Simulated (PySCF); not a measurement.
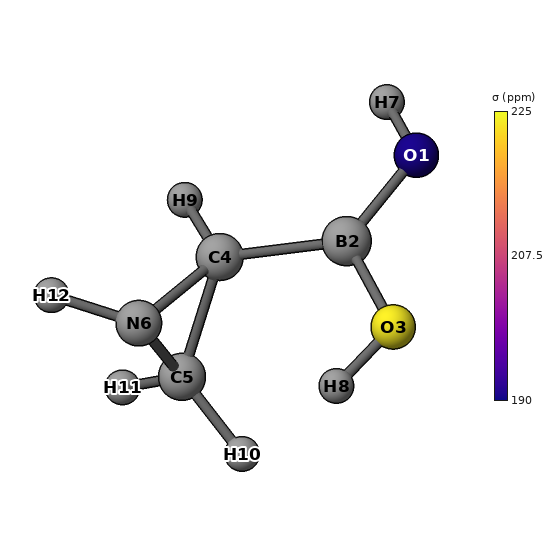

Atoms are coloured by their isotropic NMR shieldings (O only, the others grey). Geometry: a frame of a GFN2-xTB molecular-dynamics simulation, not a minimum. Properties computed with GIAO PBE0/pcSseg-1 NMR shielding, non-relativistic, gas phase (PySCF 2.14.0).

List the isotropic NMR shieldings of the O atoms.

| atom | σ (ppm) |
| --- | --- |
| O1 | 190.7 |
| O3 | 223.7 |

Run time: the PBE0/pcSseg-1 NMR shielding run behind this (12 atoms in its input) needed 23 s of wall time on one thread (processor not recorded).
